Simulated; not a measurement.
**FH5O3Si (built from SMILES F.O[SiH](O)O): search for a transition state**

Is there a first-order saddle for this four-centre ligand exchange, which should form Si1–F7, H2–H6 and break Si1–H2, H6–F7, and which two structures does it connect?

Computed with an electronic-structure code, Gaussian basis. Level: PBE0-D4, def2-SVP first, then def2-TZVP.

152 further runs of the same task are left out: 152 set aside as unsound or not needed.

### Step 1. Where the work starts

The guess: 10 atoms, charge 0, spin multiplicity 1.

Atoms are counted from 1 here; the program's logs count them from 0.

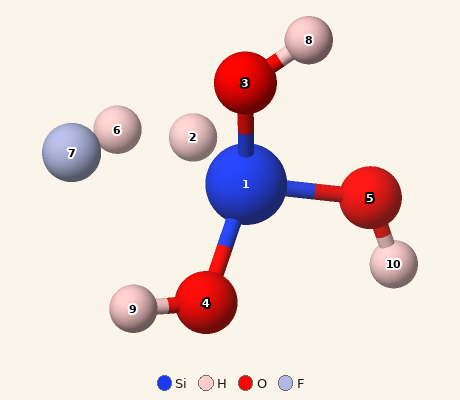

As it starts; silicon blue, hydrogen pink, oxygen red, fluorine light blue; atoms are numbered from 1 in the order of the file.

Coordinates:

```xyz
10
FH5O3Si
Si    0.0479   -0.2470   -0.0441
H     0.4102    1.4505   -0.7104
O     1.0374   -0.4946    1.1887
O    -1.5175   -0.5929   -0.0524
O     0.6866   -1.0728   -1.2912
H     0.0086    1.9116    0.0934
F    -0.6389    1.4384    1.2088
H     1.8718   -0.9258    1.0221
H    -2.0483   -0.1788    0.6282
H     0.1421   -1.2885   -2.0430
```

Distances that are to change: Si1–F7 2.21 Å, H2–H6 1.01 Å, Si1–H2 1.86 Å, H6–F7 1.37 Å.

### Step 2. Relaxing the guess with the reacting distances held

Contents of hold/in.yaml:

```yaml
crystal:
  periodic: [false, false, false]
  atoms:
    - {symbol: Si, position_ang: [0.047900, -0.247000, -0.044100]}
    - {symbol: H, position_ang: [0.410200, 1.450500, -0.710400]}
    - {symbol: O, position_ang: [1.037400, -0.494600, 1.188700]}
    - {symbol: O, position_ang: [-1.517500, -0.592900, -0.052400]}
    - {symbol: O, position_ang: [0.686600, -1.072800, -1.291200]}
    - {symbol: H, position_ang: [0.008600, 1.911600, 0.093400]}
    - {symbol: F, position_ang: [-0.638900, 1.438400, 1.208800]}
    - {symbol: H, position_ang: [1.871800, -0.925800, 1.022100]}
    - {symbol: H, position_ang: [-2.048300, -0.178800, 0.628200]}
    - {symbol: H, position_ang: [0.142100, -1.288500, -2.043000]}
basis:
  gaussian: {orbitals: def2-SVP}
hamiltonian: {xc: pbe0, dispersion: d4}
relax: {f_tol: 0.04, max_steps: 150, escape_saddle: false, constraints: [{distance: [0, 6]}, {distance: [1, 5]}, {distance: [0, 1]}, {distance: [5, 6]}]}
```

The run is started by

```console
dft run in.yaml --threads 4 --pin off --events-out ev --progress --plain --max-ram 9574MiB
```

The runs that follow: A starting Hessian; Saddle search in the small basis; Saddle search in triple zeta; Vibrations at the point found; Relaxing after a step of 0.30 Å one way along the mode; Relaxing after a step of 0.30 Å the other way along the mode.

Q: Predict the outcome of this session. Wanted: imaginary mode; barrier from the start side; barrier from the end side; energy of the step; pairs that change; zero-point energy at the saddle.

As calculated:

```
                       quantity                                                     value
                 imaginary mode                                                 941i cm⁻¹
    barrier from the start side                                              112.8 kJ/mol
      barrier from the end side                                              236.5 kJ/mol
             energy of the step                                             -123.7 kJ/mol
              pairs that change  Si1–F7 formed, H2–H6 formed, Si1–H2 broken, H6–F7 broken
zero-point energy at the saddle                                                  1.700 eV
```

**Reading.** One imaginary mode, 941i cm⁻¹, makes this a first-order saddle. Going downhill both ways gives the intended start and end. At PBE0-D4/def2-TZVP the electronic barrier is 112.8 kJ/mol, about 46 kT at 298 K, and the step runs 123.7 kJ/mol downhill. A step off the saddle overshot and began above it in energy, so the link to its end is likely but not proven.

Timing: 160 of the runs behind this (inputs of 2 to 10 atoms) took 0.1 s to 3.7 min of wall time each (median 1.9 s), on 4 threads of Arm Neoverse V2. Among them: PBE0-D4/def2-SVP (5 runs, 10 atoms), 0.7 to 40 s each; PBE0-D4/def2-TZVP relaxation (4 runs, 2 to 8 atoms), 0.15 to 17 s each; PBE0-D4/def2-TZVP vibrational analysis (7 runs, 2 to 10 atoms), 0.2 to 97 s each; PBE0-D4/def2-TZVP (2 runs, 10 atoms), 37 s to 3.7 min each. This isn't a like-for-like benchmark. The hosts were shared, so the times are rough. The program was a development build.
